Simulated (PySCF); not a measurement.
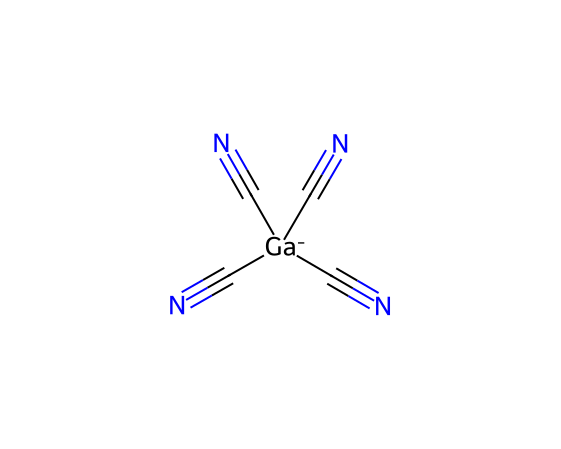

Structural formula above. Charge −1, singlet. The computed structure is the end point of a GFN2-xTB optimisation. No frequency run is at hand to confirm it as a minimum.

Describe the 3D structure.

It has 9 atoms: 4 carbon, 1 gallium and 4 nitrogen (C4GaN4(-)). Its SMILES string is `N#[C][Ga-]([C]#N)([C]#N)[C]#N`. Among its groups: nitrile. The point group is Td. Coordination: 4 C linear; 1 Ga tetrahedral.

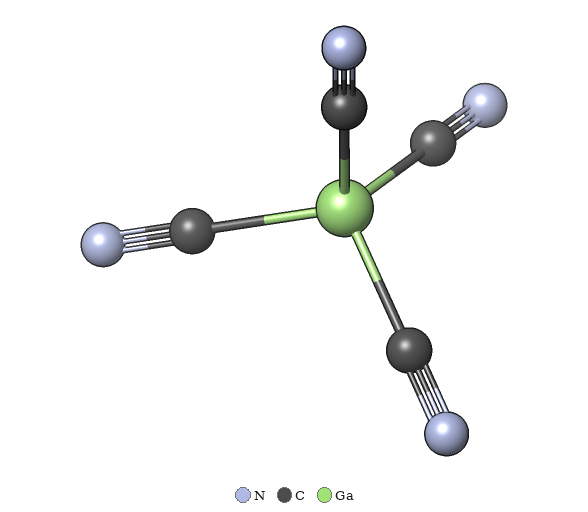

The PBE0/pcSseg-1 NMR shielding run behind this (9 atoms in its input) needed 23 s on one thread (processor not recorded).
